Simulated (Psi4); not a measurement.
# r2SCAN/6-31G(d) (spherical functions) run of GaSiH7O (SMILES [SiH3][OH+][GaH3-])

What is the vertical ionisation energy of GaSiH7O at r2SCAN/6-31G* (spherical functions)? 

The calculation is run with Psi4 1.11.

7 further runs of the same task are left out: 5 that didn't finish, 2 set aside as unsound or not needed. Runs told in other sessions of the task aren't counted.

## 1. The structure to begin with

The species is GaSiH7O (10 atoms), meant as a singlet with charge 0. As SMILES, `[SiH3][OH+][GaH3-]`. The shape is that of a PBE0-D4/def2-TZVP optimisation.

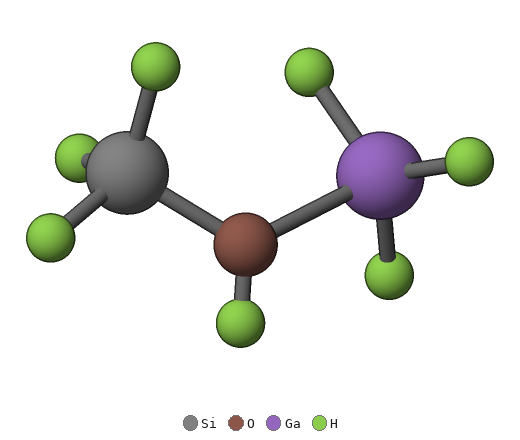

Viewed from a chosen angle; silicon grey, oxygen brown, gallium purple, hydrogen green.

## 2. The energy at r2SCAN/6-31G(d) (spherical functions)

Input file gah7osi.py:

```python
import psi4

psi4.set_memory('2200 MB')
psi4.set_num_threads(1)
psi4.core.set_output_file('gah7osi.out', False)

mol = psi4.geometry("""
0 1
Si    -0.91595025     1.28520274    -2.43642389
O     -1.45924651    -0.44162900     0.18424830
Ga     1.66692741    -1.04123909     2.78772398
H     -3.33933503     1.39839733    -3.84559266
H      1.05068773     0.07691185    -4.01547904
H     -0.13152494     3.80439663    -1.53918193
H     -2.50180842    -1.91769407     0.01908623
H      0.57939003     0.27703385     5.21621102
H      3.56326758     0.47904557     1.04426266
H      1.64462865    -4.01680185     2.59062554
units bohr
symmetry c1
""")

psi4.set_options({
    'basis': '6-31G*',
    'reference': 'rks',
    'puream': True,
    'e_convergence': 1e-09,
    'd_convergence': 1e-08,
    'scf_type': 'pk',
    'dft_radial_points': 99,
    'dft_spherical_points': 590,
})

e_tot, wfn = psi4.energy('r2scan', return_wfn=True)
print(f'r2scan energy: {e_tot:.10f} Eh')
```

Command:

```bash
$ python gah7osi.py
```

gah7osi.out:

```text
[...]
  Running in c1 symmetry.
[...]
  Nuclear repulsion =  256.165787704500929
[...]
  Multiplicity = 1
[...]
  Nalpha       = 30
  Nbeta        = 30
[...]
    Number of basis functions: 78
[...]
   @RKS iter   1: -2291.22194784056182   -1.40800e+00   3.90634e-02 DIIS/ADIIS
[...]
   @RKS iter  13: -2293.39030514545084   -9.09495e-13   1.91530e-09 DIIS
[...]
    Orbital Energies [Eh]
    ---------------------
    Doubly Occupied:
       1A   -371.956700     2A    -65.871146     3A    -45.737411
       4A    -40.463388     5A    -40.460587     6A    -40.460466
       7A    -19.030925     8A     -5.434459     9A     -5.250319
      10A     -3.702905    11A     -3.694106    12A     -3.693735
      13A     -3.594210    14A     -3.590521    15A     -3.590054
      16A     -1.025777    17A     -0.727896    18A     -0.723070
      19A     -0.722613    20A     -0.719950    21A     -0.719744
      22A     -0.575601    23A     -0.489639    24A     -0.436503
      25A     -0.387041    26A     -0.359950    27A     -0.336793
      28A     -0.314905    29A     -0.253765    30A     -0.248982
[...]
  @RKS Final Energy: -2293.39030514545084
   => Energetics <=
    Nuclear Repulsion Energy =            256.1657877045009286
    One-Electron Energy =               -3703.0105191322604696
    Two-Electron Energy =                1260.5163994555696263
    DFT Exchange-Correlation Energy =    -107.0619731732608813
    Empirical Dispersion Energy =           0.0000000000000000
    VV10 Nonlocal Energy =                  0.0000000000000000
    Total Energy =                      -2293.3903051454508386
[...]
 Multipole Moments:
 ------------------------------------------------------------------------------------
     Multipole            Electronic (a.u.)      Nuclear  (a.u.)        Total (a.u.)
 ------------------------------------------------------------------------------------
 L = 1.  Multiply by 2.5417464519 to convert [e a0] to [Debye]
 Dipole X            :          4.3785349           -5.3705368           -0.9920019
 Dipole Y            :         -3.7006998            3.6780657           -0.0226341
 Dipole Z            :          8.8508363           -9.9690827           -1.1182464
 Magnitude           :                                                    1.4950100
[...]
```

On the terminal:

```text
r2scan energy: -2293.3903051455 Eh
```

Run time: 27 s. Hardware: 1 thread of AMD EPYC 9R45 (Zen 5), shared host; peak memory 1.5 GiB.

## 3. The doublet cation: energy and forces at U-r2SCAN/6-31G(d) (spherical functions)

Input file calc.py:

```python
import psi4

psi4.set_memory('2200 MB')
psi4.set_num_threads(1)
psi4.core.set_output_file('output.dat', False)

molecule = psi4.geometry("""
1 2
Si    -0.91595025     1.28520274    -2.43642389
O     -1.45924651    -0.44162900     0.18424830
Ga     1.66692741    -1.04123909     2.78772398
H     -3.33933503     1.39839733    -3.84559266
H      1.05068773     0.07691185    -4.01547904
H     -0.13152494     3.80439663    -1.53918193
H     -2.50180842    -1.91769407     0.01908623
H      0.57939003     0.27703385     5.21621102
H      3.56326758     0.47904557     1.04426266
H      1.64462865    -4.01680185     2.59062554
units au
symmetry c1
no_reorient
no_com
""")

psi4.set_options({
    'reference': 'uks',
    'puream': True,
    'e_convergence': 1e-09,
    'd_convergence': 1e-08,
    'scf_type': 'pk',
    'dft_radial_points': 99,
    'dft_spherical_points': 590,
    'maxiter': 100,
})

e, wfn = psi4.gradient('r2scan/6-31G*', molecule=molecule, return_wfn=True)
psi4.oeprop(wfn, 'LOWDIN_CHARGES', 'WIBERG_LOWDIN_INDICES', 'QUADRUPOLE', title='R2SCAN')
print('gradient / Eh bohr^-1')
print(e.np.round(6))
print(f'energy = {wfn.energy():.10f} Eh')
```

Command:

```bash
$ python calc.py
```

output.dat:

```text
[...]
  Running in c1 symmetry.
[...]
  Nuclear repulsion =  256.165787704500872
[...]
  Multiplicity = 2
[...]
  Nalpha       = 30
  Nbeta        = 29
[...]
    Number of basis functions: 78
[...]
   @UKS iter   1: -2290.80698806537248   -9.93049e-01   3.89458e-02 DIIS/ADIIS
[...]
   @UKS iter  24: -2293.02660833626851   -9.09495e-13   3.53751e-09 DIIS
[...]
   @S^2 Observed:                7.603606082E-01
[...]
    Orbital Energies [Eh]
    ---------------------
    Alpha Occupied:
       1A   -372.223756     2A    -66.032970     3A    -46.003957
       4A    -40.729054     5A    -40.728455     6A    -40.726834
       7A    -19.245031     8A     -5.700964     9A     -5.413942
      10A     -3.966333    11A     -3.965119    12A     -3.958829
      13A     -3.758635    14A     -3.753487    15A     -3.753114
      16A     -1.234155    17A     -0.995348    18A     -0.990107
      19A     -0.989026    20A     -0.986745    21A     -0.984354
      22A     -0.767897    23A     -0.697550    24A     -0.646672
      25A     -0.592442    26A     -0.585163    27A     -0.535319
      28A     -0.505529    29A     -0.496561    30A     -0.486552
    Alpha Virtual:
[...]
  @UKS Final Energy: -2293.02660833626851
   => Energetics <=
    Nuclear Repulsion Energy =            256.1657877045008718
    One-Electron Energy =               -3689.3809642552873811
    Two-Electron Energy =                1246.9360117103299217
    DFT Exchange-Correlation Energy =    -106.7474434958120355
    Empirical Dispersion Energy =           0.0000000000000000
    VV10 Nonlocal Energy =                  0.0000000000000000
    Total Energy =                      -2293.0266083362685094
  UHF NO Occupations:
  HONO-2 :   28  A 1.9991300
  HONO-1 :   29  A 1.9959678
[...]
  -Total Gradient:
     Atom            X                  Y                   Z
    ------   -----------------  -----------------  -----------------
       1        0.008292943738    -0.022375505093     0.035501120161
       2       -0.024000638331     0.008605484057    -0.032036553295
       3       -0.004887551577     0.011420968297     0.043658519272
       4       -0.001748716460     0.001820587344    -0.002845332489
       5       -0.002087483152     0.002248163035    -0.001997827180
       6       -0.003066495668     0.000662423215    -0.003864104999
       7        0.012459098905     0.011730762616     0.001033828868
       8        0.005378550336    -0.007506565588    -0.019416816255
       9        0.000909009097    -0.012278720542    -0.007781624636
      10        0.008786104085     0.005581128800    -0.012269530816
[...]
 Multipole Moments:
 ------------------------------------------------------------------------------------
     Multipole            Electronic (a.u.)      Nuclear  (a.u.)        Total (a.u.)
 ------------------------------------------------------------------------------------
 L = 1.  Multiply by 2.5417464519 to convert [e a0] to [Debye]
 Dipole X            :        -28.0368018           28.0427797            0.0059779
 Dipole Y            :         17.1292039          -17.7173161           -0.5881122
 Dipole Z            :        -52.2990490           53.2534271            0.9543782
 Magnitude           :                                                    1.1210483
 L = 2.  Multiply by 1.3450342976 to convert [e a0^2] to [Debye ang]
 Quadrupole XX       :       -171.9055949          149.1875871          -22.7180078
 Quadrupole XY       :         70.3563307          -70.1609955            0.1953352
[...]
```

On the terminal:

```text
gradient / Eh bohr^-1
[[ 0.008293 -0.022376  0.035501]
 [-0.024001  0.008605 -0.032037]
 [-0.004888  0.011421  0.043659]
 [-0.001749  0.001821 -0.002845]
 [-0.002087  0.002248 -0.001998]
 [-0.003066  0.000662 -0.003864]
 [ 0.012459  0.011731  0.001034]
 [ 0.005379 -0.007507 -0.019417]
 [ 0.000909 -0.012279 -0.007782]
 [ 0.008786  0.005581 -0.01227 ]]
energy = -2293.0266083363 Eh
```

Wall time 80 s (1 thread of AMD EPYC 9R45 (Zen 5), shared host); peak memory 1.5 GiB.

## 4. Results

At r2SCAN/6-31G* (spherical functions):

| quantity | value |
| --- | --- |
| singlet GaSiH7O: total energy | -2293.39031 Eh |
| singlet GaSiH7O: dipole moment | 3.80 D |
| singlet GaSiH7O: HOMO energy | -6.78 eV |
| singlet GaSiH7O: LUMO energy | -1.08 eV |
| singlet GaSiH7O: HOMO–LUMO gap | 5.69 eV |
| doublet cation: total energy | -2293.02661 Eh |
| doublet cation: HOMO energy (highest over α and β) | -12.94 eV |
| doublet cation: LUMO energy (lowest over α and β) | -12.80 eV |
| doublet cation: ⟨S²⟩ | 0.760 |
| doublet cation: largest force on an atom | 2.334 eV/Å |
| vertical ionisation energy (to the doublet cation) | 9.897 eV |

What this shows: Removing an electron at fixed nuclei costs 9.90 eV (955 kJ/mol). −ε(HOMO) before ionisation, 6.78 eV, is 3.12 eV below this ionisation energy.
